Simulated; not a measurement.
# 2H-NbTe₂ monolayer: how its atoms lie

2H-NbTe₂ monolayer; a = 3.625 Å in the plane. The picture shows the structure after relaxing cell and atoms with PBE with D3(BJ) dispersion.

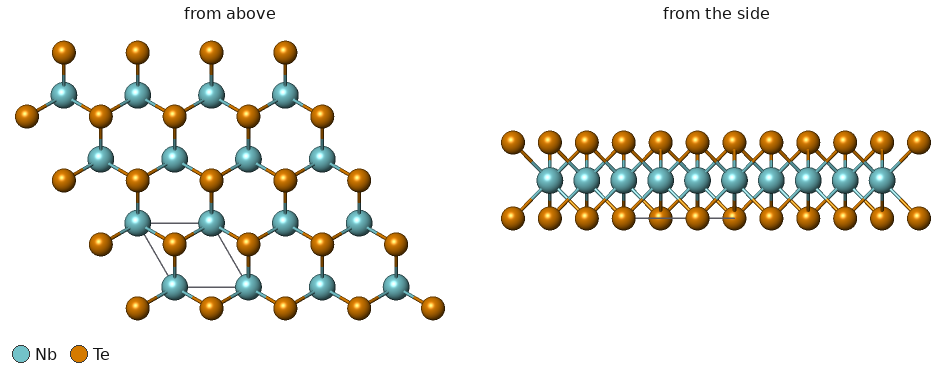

From bottom to top the planes hold Te, Nb, Te, and the layer measures 3.73 Å from the lowest to the highest nuclei. Around each Nb lie six Te, at the corners of a trigonal prism, 2.80 Å away. Seen from above, the lower neighbours of Nb hide right under the upper ones, as in any trigonal prism that stands upright.

Measured cost: 4.9 min on 2 threads of Arm Neoverse V1, shared host (cell relaxation, PBE-D3(BJ), spin-polarised, NbTe2, 3 atoms, k-mesh 12×12×1, cutoff 420 eV).
